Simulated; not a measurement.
# Amorphous SiGe: pair distribution functions

Amorphous SiGe at 3.79 g/cm³. The cell comes from a melt at 3500 K, run with Tersoff's potential (1989) and cooled to 300 K at 20 K/ps, then annealed at 800 K for 20 ps. After that cell and atoms were relaxed with PBE. g(r) compares the number of pairs at each distance with that of a uniform spread of atoms, here smoothed by 0.07 Å.

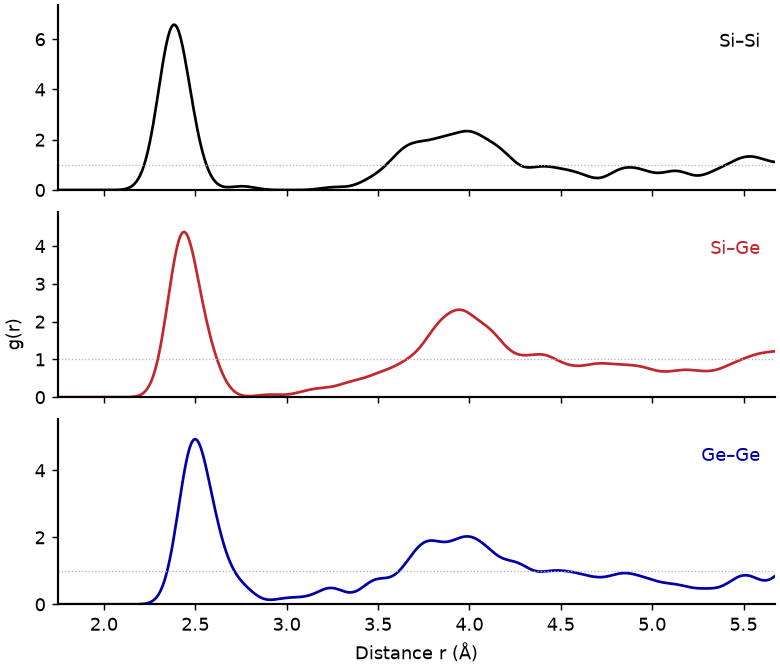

Si–Si bonds average 2.40 Å, Si–Ge bonds 2.46 Å and Ge–Ge bonds 2.54 Å. A Si atom has 2.3 Si and 1.8 Ge neighbours on average. A Ge atom has 1.8 Si and 2.2 Ge neighbours on average. The curves end at 5.7 Å, half the width of the periodic box.

Values given without a source come from calculations.

Cost of the run (cell relaxation, PBE, SiGe, 72 atoms, k-mesh 1×1×1, cutoff 420 eV): 4.9 min of wall time on 4 threads of Arm Neoverse V1, shared host.
